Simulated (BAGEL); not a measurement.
# HF/STO-3G (density fitting with qzvpp-jkfit) run of C2HNO2 (SMILES N#COC=O)

Aim: the vertical electron affinity of C2HNO2 at HF/STO-3G (density fitting with qzvpp-jkfit), from 2 runs. 

The results are computed with BAGEL 1.2.2.

5 further runs of the same task are left out: 3 that didn't finish, 2 set aside as unsound or not needed.

### 1 The molecule

The species is C2HNO2 (6 atoms), meant as a singlet with charge 0. SMILES: `N#COC=O`. The shape is that of a PBE0-D4/def2-TZVP optimisation. This is one conformer, not always the lowest.

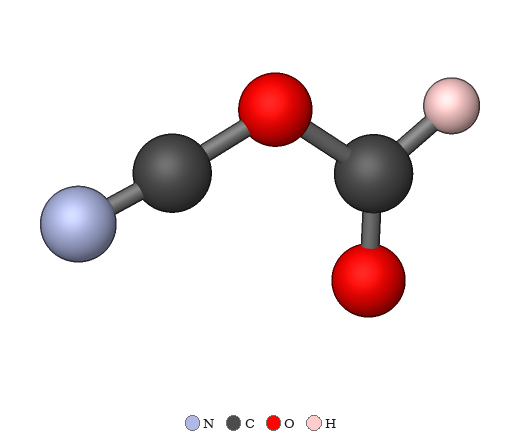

Viewed from a chosen angle; nitrogen light blue, carbon dark grey, oxygen red, hydrogen pink.

### 2 A single-point energy at HF/STO-3G (density fitting with qzvpp-jkfit)

input.json reads:

```json
{ "bagel": [

{
  "title": "molecule",
  "basis": "sto-3g",
  "df_basis": "qzvpp-jkfit",
  "angstrom": true,
  "geometry": [
    { "atom": "N", "xyz": [       1.545600,      -1.763300,       0.432200 ] },
    { "atom": "C", "xyz": [       0.730800,      -0.958500,       0.543500 ] },
    { "atom": "O", "xyz": [      -0.194500,      -0.071300,       0.743900 ] },
    { "atom": "C", "xyz": [      -0.574200,       0.714000,      -0.348400 ] },
    { "atom": "O", "xyz": [      -0.111800,       0.620700,      -1.424900 ] },
    { "atom": "H", "xyz": [      -1.353800,       1.394500,       0.007500 ] }
  ]
},

{
  "title": "hf"
},

{
  "title": "print",
  "file": "orbitals.molden",
  "orbitals": true
}

]}
```

Started as:

```bash
$ BAGEL_NUM_THREADS=1 BAGEL input.json > input.out
```

The program printed:

```text
* using 1 threads per process

  ===============================================================
  ===============================================================

  *** Geometry ***

  { "atom" : "N", "xyz" : [      2.920761,     -3.332154,      0.816740 ] },
  { "atom" : "C", "xyz" : [      1.381012,     -1.811302,      1.027066 ] },
  { "atom" : "O", "xyz" : [     -0.367552,     -0.134737,      1.405767 ] },
  { "atom" : "C", "xyz" : [     -1.085081,      1.349264,     -0.658381 ] },
  { "atom" : "O", "xyz" : [     -0.211271,      1.172953,     -2.692671 ] },
  { "atom" : "H", "xyz" : [     -2.558311,      2.635223,      0.014173 ] },

  Number of auxiliary basis functions:      399

  Since a DF basis is specified, we compute 2- and 3-index integrals:
    o Being stored without compression. Storage requirement is 0.002 GB

  Number of basis functions:       26
  Number of electrons      :       36

    * METHOD: MOLECULE                             0.10

  *** RHF ***

  === Nuclear Repulsion ===
   147.6367292899

      * DIIS with orbital gradients will be used.

  === RHF iteration (sto-3g) ===
      0       -276.44829802          0.04122986           0.01
      1       -276.52091946          0.03900622           0.01
      2       -276.74185009          0.00322797           0.01
      3       -276.74516239          0.00136574           0.01
      4       -276.74609235          0.00051753           0.01
      5       -276.74619815          0.00022014           0.01
      6       -276.74621655          0.00008229           0.01
      7       -276.74622015          0.00002700           0.01
      8       -276.74622049          0.00001590           0.01
      9       -276.74622059          0.00000800           0.01
     10       -276.74622063          0.00000291           0.01
     11       -276.74622063          0.00000072           0.01
     12       -276.74622063          0.00000031           0.01
     13       -276.74622063          0.00000014           0.01
     14       -276.74622063          0.00000006           0.01
     15       -276.74622063          0.00000002           0.01
     16       -276.74622063          0.00000001           0.01
     17       -276.74622063          0.00000001           0.01
    * SCF iteration converged.

    * Permanent dipole moment:
           (    0.960660,    -0.936414,    -0.165832) a.u.

    * METHOD: HF                                   0.27

    * METHOD: PRINT                                0.00

  ===============================================================
```

Wall time 0.54 s (1 thread of Arm Neoverse V2, shared host); peak memory 0.084 GiB.

### 3 The doublet anion, same level

hf.json reads:

```json
{ "bagel": [

{
  "title": "molecule",
  "basis": "sto-3g",
  "df_basis": "qzvpp-jkfit",
  "angstrom": true,
  "geometry": [
    { "atom": "N", "xyz": [       1.545600,      -1.763300,       0.432200 ] },
    { "atom": "C", "xyz": [       0.730800,      -0.958500,       0.543500 ] },
    { "atom": "O", "xyz": [      -0.194500,      -0.071300,       0.743900 ] },
    { "atom": "C", "xyz": [      -0.574200,       0.714000,      -0.348400 ] },
    { "atom": "O", "xyz": [      -0.111800,       0.620700,      -1.424900 ] },
    { "atom": "H", "xyz": [      -1.353800,       1.394500,       0.007500 ] }
  ]
},

{
  "title": "uhf",
  "charge": -1,
  "nopen": 1
},

{
  "title": "print",
  "file": "orbitals.molden",
  "orbitals": true
}

]}
```

Started as:

```bash
$ BAGEL_NUM_THREADS=1 BAGEL hf.json > hf.out
```

The program printed:

```text
* using 1 threads per process

  ===============================================================
  ===============================================================

  *** Geometry ***

  { "atom" : "N", "xyz" : [      2.920761,     -3.332154,      0.816740 ] },
  { "atom" : "C", "xyz" : [      1.381012,     -1.811302,      1.027066 ] },
  { "atom" : "O", "xyz" : [     -0.367552,     -0.134737,      1.405767 ] },
  { "atom" : "C", "xyz" : [     -1.085081,      1.349264,     -0.658381 ] },
  { "atom" : "O", "xyz" : [     -0.211271,      1.172953,     -2.692671 ] },
  { "atom" : "H", "xyz" : [     -2.558311,      2.635223,      0.014173 ] },

  Number of auxiliary basis functions:      399

  Since a DF basis is specified, we compute 2- and 3-index integrals:
    o Being stored without compression. Storage requirement is 0.002 GB

  Number of basis functions:       26
  Number of electrons      :       36

    * METHOD: MOLECULE                             0.10

  *** Open-shell HF ***

  === Nuclear Repulsion ===
   147.6367292899

      * DIIS with orbital gradients will be used.

  === UHF iteration (sto-3g) ===
      0       -276.31917491          0.06312906           0.02
      1       -276.41617574          0.05448209           0.03
      2       -276.45642158          0.04366981           0.02
      3       -276.53588821          0.00311343           0.03
      4       -276.53786037          0.00186954           0.03
      5       -276.53872939          0.00082900           0.02
      6       -276.53894531          0.00039486           0.03
      7       -276.53899441          0.00015262           0.02
      8       -276.53900339          0.00005050           0.02
      9       -276.53900600          0.00002330           0.02
     10       -276.53900709          0.00001235           0.02
     11       -276.53900813          0.00000492           0.03
     12       -276.53900929          0.00000389           0.03
     13       -276.53901016          0.00000357           0.03
     14       -276.53901120          0.00000333           0.03
     15       -276.53901325          0.00000285           0.03
     16       -276.53901514          0.00000196           0.02
     17       -276.53901581          0.00000106           0.02
     18       -276.53901592          0.00000048           0.03
     19       -276.53901592          0.00000031           0.03
     20       -276.53901592          0.00000020           0.03
     21       -276.53901592          0.00000015           0.03
     22       -276.53901592          0.00000011           0.02
     23       -276.53901592          0.00000007           0.02
     24       -276.53901592          0.00000006           0.02
     25       -276.53901592          0.00000005           0.02
     26       -276.53901592          0.00000002           0.02
     27       -276.53901592          0.00000001           0.02
    * SCF iteration converged.

    * S^2 (UHF) is 0.7580

    * Permanent dipole moment:
           (    0.171375,     0.130823,    -0.860449) a.u.

    * METHOD: UHF                                  0.75

    * METHOD: PRINT                                0.00

  ===============================================================
```

Wall time 1 s (1 thread of Arm Neoverse V2, shared host); peak memory 0.084 GiB.

### 4 Outcome

Level: HF/STO-3G (density fitting with qzvpp-jkfit).

| quantity | value |
| --- | --- |
| singlet C2HNO2: total energy | -276.74622 Eh |
| singlet C2HNO2: dipole moment | 3.44 D |
| singlet C2HNO2: HOMO energy | -10.16 eV |
| singlet C2HNO2: LUMO energy | 6.74 eV |
| singlet C2HNO2: HOMO–LUMO gap | 16.90 eV |
| doublet anion: total energy | -276.53902 Eh |
| doublet anion: ⟨S²⟩ | 0.758 |
| vertical electron affinity (to the doublet anion) | -5.638 eV |

What this shows: The anion lies 5.64 eV (544 kJ/mol) above the neutral: the electron isn't bound at this level, and such a value depends on the basis. Without diffuse functions anions come out too high. Hartree–Fock misses the correlation that binds many anions. In a minimal basis such a difference can be off by several eV, whatever the method.
